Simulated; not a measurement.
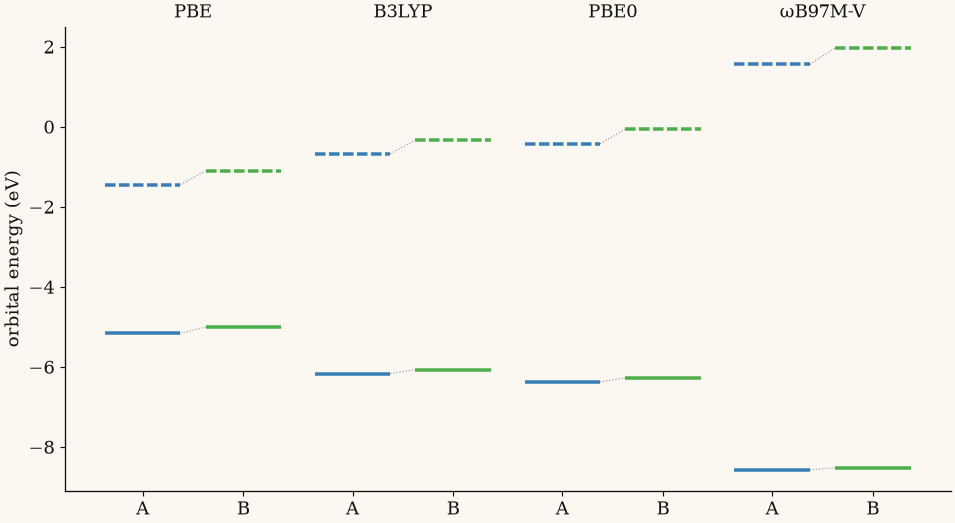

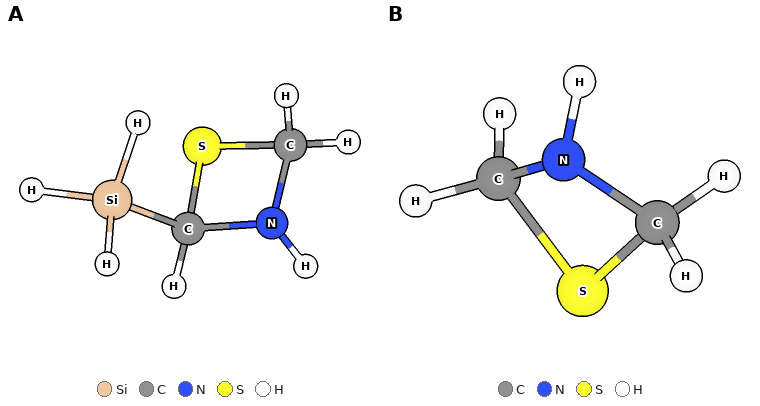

One change: A, C₂H₇NSSi (SMILES [SiH3][C@@H]1NCS1), becomes B, C₂H₅NS (SMILES C1NCS1). SiH₃ on C is replaced by H. HOMO (solid) and LUMO (dashed) computed in def2-TZVPP at PBE0-D4/def2-TZVP geometries, both minima by their frequencies, gas phase. Empty levels above zero depend strongly on the basis.

Question: What does the change do to HOMO and LUMO?

Answer: PBE: the HOMO rises by 0.16 eV, the LUMO rises by 0.34 eV, and the separation goes from 3.72 to 3.90 eV. B3LYP: the HOMO rises by 0.10 eV, the LUMO rises by 0.34 eV, and the separation goes from 5.49 to 5.73 eV. PBE0: the HOMO rises by 0.10 eV, the LUMO rises by 0.36 eV, and the separation goes from 5.95 to 6.21 eV. ωB97M-V: the HOMO rises by 0.05 eV, the LUMO rises by 0.42 eV, and the separation goes from 10.13 to 10.49 eV.

Question: Do the functionals agree on the effect?

Answer: They agree on the direction for both levels; the HOMO shift lies between 0.05 and 0.16 eV and the LUMO shift between 0.34 and 0.42 eV, while the separations themselves differ by up to 6.6 eV between functionals.
